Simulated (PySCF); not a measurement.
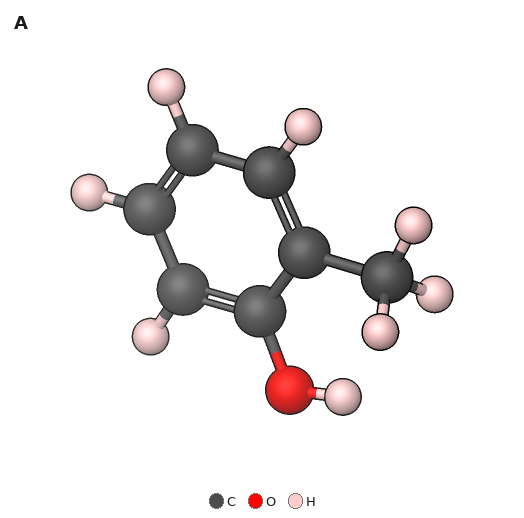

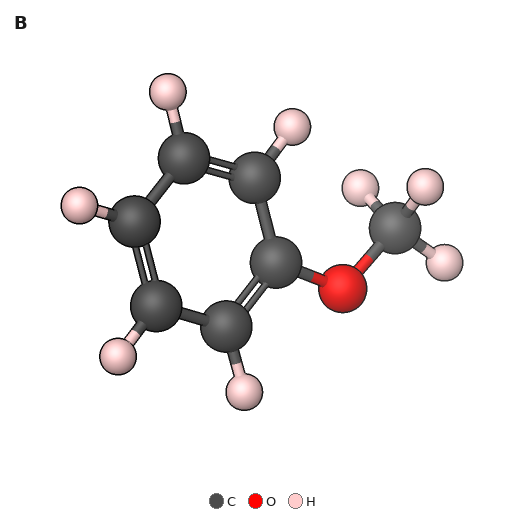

2 stationary structures of one formula. Geometries: PBE0-D3(BJ)/def2-SVP. Electronic energies: PBE0-D3(BJ)/def2-SVP (PySCF 2.14.0), without zero-point energy. No frequency run is at hand to confirm each as a minimum. Each is one conformer, not always the lowest.

> How are they related?

They are constitutional isomers of C7H8O: A `Cc1ccccc1O`, B `COc1ccccc1`.

> Which structure is the most stable?

A is lowest; B lies 52.4 kJ/mol above it.

Cost: two timed runs behind this (PBE0-D3(BJ)/def2-SVP geometry optimisation; inputs of 16 atoms) needed 43 s of wall time each, on one thread (processor not recorded).
